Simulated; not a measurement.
# SnH$_{2}$O$_{2}$: geometry relaxation

System: SnH$_{2}$O$_{2}$.
Method: wB97X-V/def2-SVP, RKS, core potentials def2-SVP.

The geometry comes from this level: PBE0-D4/def2-TZVP. Figures and captions count atoms from 1; the log counts them from 0 in places.

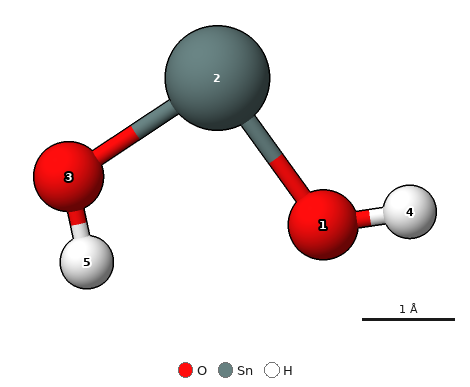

Fig. 1: The starting structure (ball-and-stick view, seen on its broad side; atoms are numbered from 1 in the order of the input). Sticks mark near contacts. Bond lengths as drawn: H–O 0.96 Å and O–Sn 1.97 to 1.99 Å.

The input:
```yaml
crystal:
  periodic: [false, false, false]
  atoms:
    - {symbol: O, position_ang: [-0.984300, 0.177800, -0.613800]}
    - {symbol: Sn, position_ang: [-0.153700, -0.943900, 0.800900]}
    - {symbol: O, position_ang: [1.561800, 0.002900, 0.636100]}
    - {symbol: H, position_ang: [-1.901200, -0.005600, -0.831400]}
    - {symbol: H, position_ang: [1.527200, 0.695100, -0.033300]}
basis:
  gaussian:
    orbitals: def2-SVP
hamiltonian:
  xc: {name: wB97X-V}
relax: {}
```

Run on 1 thread of Intel Xeon (Sapphire Rapids), 64 GiB of memory available, shared host.

Launched with:
```bash
dft run input.yaml --threads 1 --pin off --max-ram 3480MiB --events-out events.jsonl --progress --plain --runs-dir runs
```

The program's output:
```
The last accepted step is kept in runs//last_step.txt (removed where the run ends without a failure and the disk answers)
Functional definition: wB97X-V
  name "wB97X-V"
  parameter omega = 0.3/bohr
  parameter cx = 0.167
  parameter cx1 = 0.603
  parameter cx2 = 1.194
  parameter css0 = 0.556
  parameter css1 = -0.257
  parameter cos0 = 1.219
  parameter cos1 = -1.850
  parameter b = 6.0
  parameter c = 0.01
  exchange = spin_sum(e_x_unif_sr(omega)*poly(b97_u_x, 1 - cx, cx1, cx2)) + cx*exact_x_sr(omega) + exact_x_lr(omega)
  correlation = spin_sum(e_c_pw_same_spin*poly(b97_u_same, css0, css1))
      + integral(e_c_pw_opposite_spin*poly(b97_u_opposite, cos0, cos1)) + vv10(b, c)
766 factors; integrals over basis functions are off by at most 2.3e-4 eV
202 factors; integrals over basis functions are off by at most 8.6e-7 eV
mean field evaluation 1: about -9945.3906 eV, gradient 6.6e1 eV
mean field evaluation 2: about -9938.6615 eV, gradient 9.0e1 eV
mean field evaluation 4: about -9953.7206 eV, gradient 9.6e-1 eV
mean field evaluation 8: about -9953.7415 eV, gradient 4.8e-2 eV
mean field evaluation 16: about -9953.7416 eV, gradient 4.5e-5 eV
mean field -9953.74156162 eV, -365.7932555012 hartree, gradient 4.5e-5 eV, S^2 0.000000; 0 other end points of the search recorded, 0 dependent functions left out
the calculation of the forces begins
reference -9953.74156013 eV, -365.7932554466 hartree; 20, 20 occupied and 44, 44 virtual orbitals, 766 factors
relax step   1: F+E_penalty+E_count = -9953.74156162 eV  Δ(F+E_penalty+E_count) = +0.000e0 eV  max|allowed force component| = 3.255e-1 eV/Å  Δτ_max = 0.0000 Å  (27 SCF iters, accepted)
these checks for a lower state are left out or cut short: starts, cluster_reference, orbital_swaps, neighbouring_geometries, increment
766 factors; integrals over basis functions are off by at most 2.4e-4 eV
202 factors; integrals over basis functions are off by at most 8.6e-7 eV
mean field -9953.74642082 eV, -365.7934340734 hartree, gradient 2.0e-5 eV, S^2 0.000000; 0 other end points of the search recorded, 0 dependent functions left out
the calculation of the forces begins
reference -9953.74641933 eV, -365.7934340187 hartree; 20, 20 occupied and 44, 44 virtual orbitals, 766 factors
relax step   2: F+E_penalty+E_count = -9953.74642082 eV  Δ(F+E_penalty+E_count) = -4.859e-3 eV  max|allowed force component| = 7.371e-2 eV/Å  Δτ_max = 0.0211 Å  (33 SCF iters, accepted)
these checks for a lower state are left out or cut short: starts, cluster_reference, orbital_swaps, neighbouring_geometries, increment
766 factors; integrals over basis functions are off by at most 2.4e-4 eV
202 factors; integrals over basis functions are off by at most 8.6e-7 eV
mean field -9953.74685806 eV, -365.7934501417 hartree, gradient 2.2e-5 eV, S^2 0.000000; 0 other end points of the search recorded, 0 dependent functions left out
the calculation of the forces begins
reference -9953.74685657 eV, -365.7934500870 hartree; 20, 20 occupied and 44, 44 virtual orbitals, 766 factors
relax step   3: F+E_penalty+E_count = -9953.74685806 eV  Δ(F+E_penalty+E_count) = -4.372e-4 eV  max|allowed force component| = 1.381e-2 eV/Å  Δτ_max = 0.0062 Å  (25 SCF iters, accepted)
these checks for a lower state are left out or cut short: starts, cluster_reference, orbital_swaps, neighbouring_geometries, increment
766 factors; integrals over basis functions are off by at most 2.4e-4 eV
202 factors; integrals over basis functions are off by at most 8.6e-7 eV
mean field evaluation 32: about -9953.7469 eV, gradient 1.0e-4 eV
mean field -9953.74692654 eV, -365.7934526585 hartree, gradient 2.2e-5 eV, S^2 0.000000; 0 other end points of the search recorded, 0 dependent functions left out
the calculation of the forces begins
reference -9953.74692506 eV, -365.7934526039 hartree; 20, 20 occupied and 44, 44 virtual orbitals, 766 factors
relax step   4: F+E_penalty+E_count = -9953.74692654 eV  Δ(F+E_penalty+E_count) = -6.849e-5 eV  max|allowed force component| = 7.227e-3 eV/Å  Δτ_max = 0.0046 Å  (24 SCF iters, accepted)
```

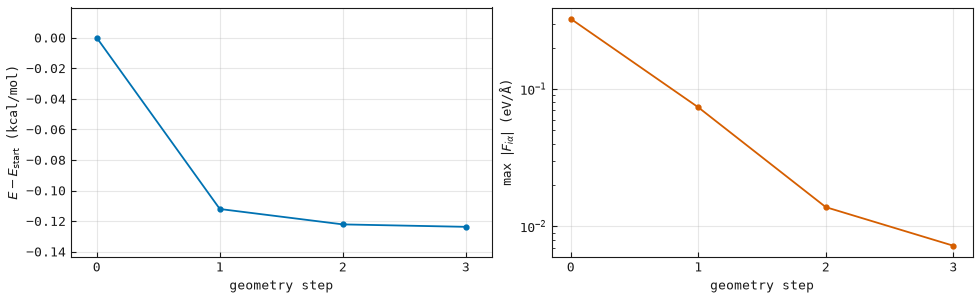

Fig. 2: Progress of the relaxation, step by step (the first geometry is step 0 here and step 1 in the log).

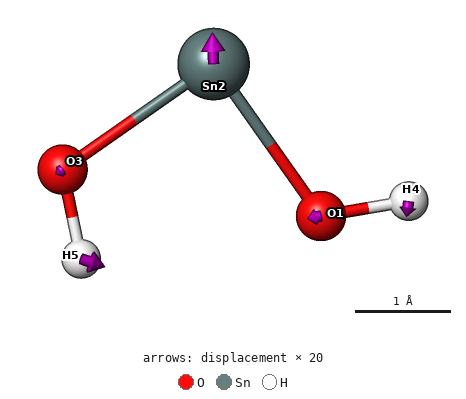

Fig. 3: The starting structure with the displacements as pink arrows, magnified 20 times (ball-and-stick view, seen at an oblique angle). The two geometries are laid on each other by the best rigid fit. The energy falls by 0.12 kcal/mol in 3 geometry steps. Largest force component: 0.33 eV/Å at the start, 0.0072 eV/Å at the end. Sn2 moves most after the best rigid fit: 0.017 Å. Largest moves by element: Sn 0.017 Å, H 0.014 Å, O 0.008 Å. Distances before and after: Sn2–O3 1.966 → 1.980 Å, O1–Sn2 1.987 → 1.998 Å, O1–H4 0.960 → 0.965 Å. (Atoms are counted from 1 in the order of the input.)

```
766 factors; integrals over basis functions are off by at most 2.4e-4 eV
202 factors; integrals over basis functions are off by at most 8.6e-7 eV
mean field -9953.74692654 eV, -365.7934526585 hartree, gradient 2.2e-5 eV, S^2 0.000000; 1 other end points of the search recorded, 0 dependent functions left out
the calculation of the forces begins
reference -9953.74692506 eV, -365.7934526039 hartree; 20, 20 occupied and 44, 44 virtual orbitals, 766 factors
Total energy: -9953.74692506 eV, -365.7934526039 hartree
Atom 0 at    -0.976946     0.179331    -0.612343 Å, force     0.000033     0.000496    -0.000460 eV/Å
Atom 1 at    -0.155795    -0.956595     0.811972 Å, force    -0.007078    -0.001119    -0.001961 eV/Å
Atom 2 at     1.565807     0.005185     0.635728 Å, force     0.007227     0.004583    -0.001248 eV/Å
Atom 3 at    -1.898705     0.000942    -0.836335 Å, force     0.006086    -0.000464     0.003037 eV/Å
Atom 4 at     1.515439     0.697437    -0.040521 Å, force    -0.006268    -0.003496     0.000632 eV/Å
Dipole moment:    -0.477722    -0.228456     0.012558 e Å
```

Trajectory as extended XYZ (Å, eV, eV/Å), 4 frames, from step=1 to step=4:
```
5
Properties=species:S:1:pos:R:3:forces:R:3 step=1 energy=-9953.74156
O    -0.9843    0.1778   -0.6138    0.1886   0.1896  -0.0992
Sn   -0.1537   -0.9439    0.8009   -0.1968  -0.3255   0.2240
O     1.5618    0.0029    0.6361    0.2538  -0.0252   0.1321
H    -1.9012   -0.0056   -0.8314   -0.2532  -0.0457  -0.0645
H     1.5272    0.6951   -0.0333    0.0077   0.2068  -0.1924
5
Properties=species:S:1:pos:R:3:forces:R:3 step=2 energy=-9953.74642
O    -0.9761    0.1777   -0.6106    0.0354   0.0059   0.0096
Sn   -0.1585   -0.9598    0.8139    0.0294   0.0425  -0.0276
O     1.5606    0.0063    0.6325    0.0332  -0.0631   0.0737
H    -1.8967    0.0019   -0.8363   -0.0560  -0.0109  -0.0136
H     1.5206    0.7002   -0.0409   -0.0420   0.0256  -0.0421
5
Properties=species:S:1:pos:R:3:forces:R:3 step=3 energy=-9953.74686
O    -0.9791    0.1786   -0.6126    0.0114   0.0003   0.0046
Sn   -0.1559   -0.9563    0.8117   -0.0128   0.0050  -0.0102
O     1.5657    0.0052    0.6357    0.0138  -0.0050   0.0106
H    -1.9008    0.0005   -0.8368    0.0012  -0.0041   0.0044
H     1.5199    0.6983   -0.0395   -0.0136   0.0038  -0.0094
5
Properties=species:S:1:pos:R:3:forces:R:3 step=4 energy=-9953.74693
O    -0.9769    0.1793   -0.6123    0.0000   0.0005  -0.0005
Sn   -0.1558   -0.9566    0.8120   -0.0071  -0.0011  -0.0020
O     1.5658    0.0052    0.6357    0.0072   0.0046  -0.0012
H    -1.8987    0.0009   -0.8363    0.0061  -0.0005   0.0030
H     1.5154    0.6974   -0.0405   -0.0063  -0.0035   0.0006
```

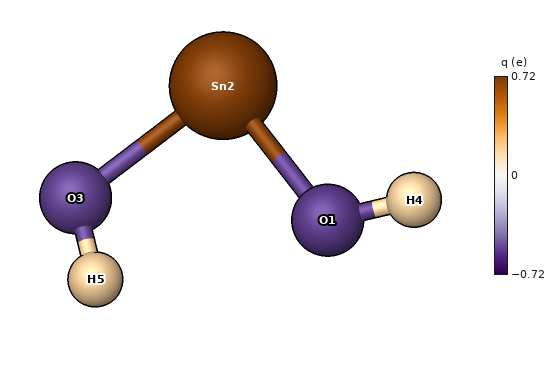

Fig. 4: Mulliken charges, as the colour of each atom (ball-and-stick view, seen at a tilt; atoms are numbered from 1 in the order of the input). By element: O −0.53 to −0.51, Sn +0.69 and H +0.17 to +0.18 e.

Summary:

- outcome: converged
- total energy: −365.793453 hartree
- basis functions: 64
- largest force: 0.009 eV/Å
- SCF solution under orbital rotations: stable
- dipole moment: 2.54 D
- wall time: 22 s
- peak memory: 0.2 GiB
